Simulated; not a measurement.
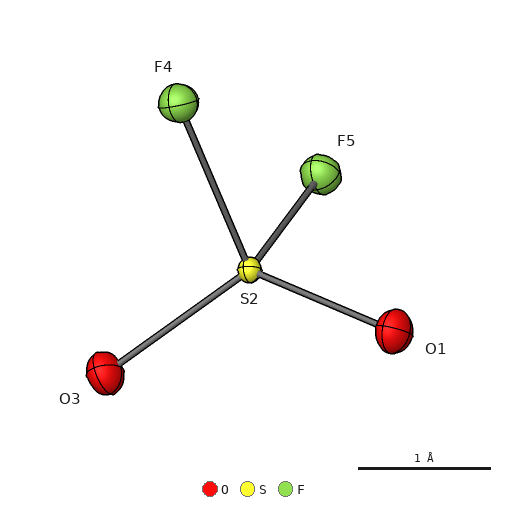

Displacement ellipsoids at the 50 % level, enlarged 3 times, from the internal vibrations of the free molecule (harmonic, no overall translation or rotation; no half-axis is drawn under 0.075 Å). Vibrations computed with RKS PBE0-D4/def2-TZVP. Temperature: 298 K.

Give the displacement parameters, one line for each set of equivalent atoms.

| atom | U_eq (Å²) | rms amplitudes (Å) |
| --- | --- | --- |
| O1, O3 | 0.0012 | 0.029, 0.037, 0.038 |
| S2 | 0.00045 | 0.020, 0.022, 0.022 |
| F4, F5 | 0.0012 | 0.032, 0.034, 0.036 |

Run time: a run of the PBE0-D4/def2-TZVP vibrational analysis behind this (5 atoms in its input) took 19 s of wall time on 2 threads (processor not recorded). The program was a development build.
